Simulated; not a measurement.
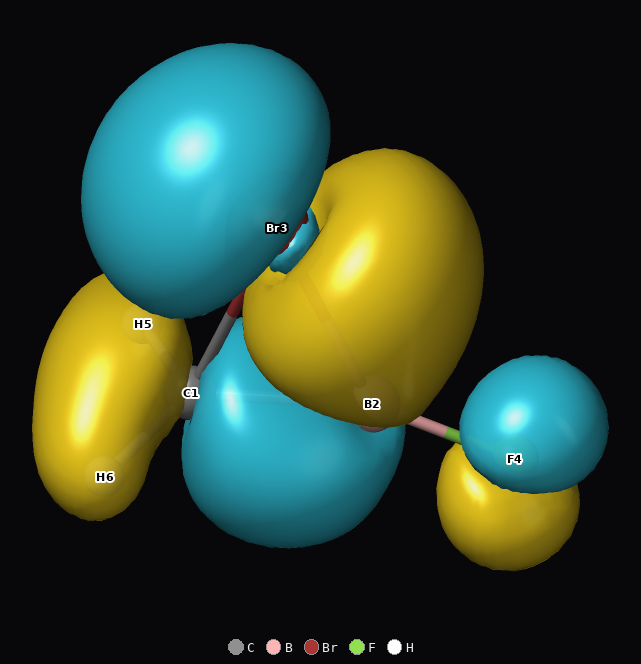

Figure. CH$_{2}$BBrF (charge +1). The HOMO−1 at ±0.1 Å⁻³ᐟ² (yellow and cyan are the two phases), seen at an oblique angle.

Geometry: PBE0-D3(BJ)/def2-SVP.

Level of theory: isolated molecule in a Gaussian basis; Kohn-Sham density functional theory, functional PBE0.

```yaml
atoms:
  - { symbol: C, position_ang: [-1.6348, -0.1015, -0.4905] }
  - { symbol: B, position_ang: [-1.5507, 1.0833, -1.4177] }
  - { symbol: Br, position_ang: [0.2664, 0.7216, -0.6544] }
  - { symbol: F, position_ang: [-1.9903, 1.9468, -2.2241] }
  - { symbol: H, position_ang: [-1.9763, 0.0106, 0.5483] }
  - { symbol: H, position_ang: [-1.6052, -1.1305, -0.8760] }
```

**Describe this orbital and give its energy.**

Its weight (Hirshfeld) is mainly on Br3 (about 50 %), C1 (about 20 %), B2 (about 15 %) and F4 (about 10 %). Its energy is −15.93 eV.

Time and hardware: the run behind this (6 atoms in its input) took 18 s of wall time on one thread of AMD EPYC (Zen 3). The host was shared, so the time is rough. The program was a development build.
